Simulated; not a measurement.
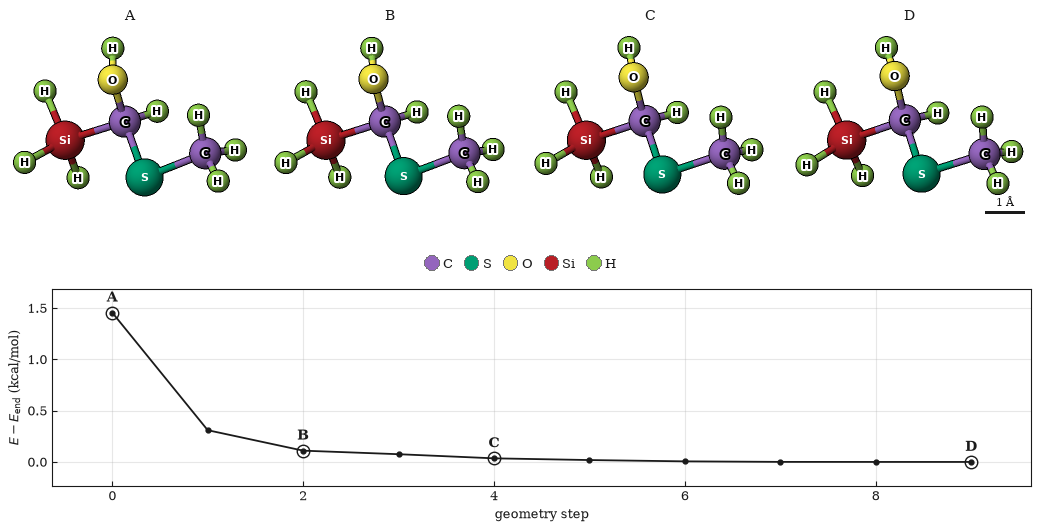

Frames of a relaxation of C2H8OSSi, marked on the history of the run. A ball-and-stick model, seen from a free direction.

The start comes from PBE-D4/def2-SVP.

Level of theory: RKS PBE0-D4/def2-TZVP. Settings: force threshold 0.005 eV/Å; at most 150 steps.

What happens along the run?

The energy falls by 1.46 kcal/mol in 9 geometry steps. Largest force component: 0.63 eV/Å at the start, 0.0018 eV/Å at the end. An H atom moves most after the best rigid fit: 0.19 Å. Largest moves by element: H 0.19 Å, S 0.16 Å, O 0.12 Å, Si 0.05 Å, C 0.05 Å. Near-neighbour distances that change, for instance: C–S 1.810 → 1.782 Å, C–S 1.824 → 1.800 Å, C–Si 1.926 → 1.904 Å, H–Si 1.505 → 1.485 Å. Bond angles that change, for instance: O–C–Si 110.3° → 112.3°. From step 0 to 2: an H atom moves most (0.07 Å), energy −1.35 kcal/mol. From step 2 to 4: an H atom moves most (0.09 Å), energy −0.07 kcal/mol. From step 4 to 9: an H atom moves most (0.07 Å), energy −0.04 kcal/mol.

The PBE0-D4/def2-TZVP relaxation behind this (13 atoms in its input) took 36 s (wall time) on 4 threads of Arm Neoverse V2. Launch command: `dft run in.yaml --threads 4 --pin off --events-out ev --progress --plain --max-ram 10444MiB`. The host was shared, so the time is rough. The program was a development build.
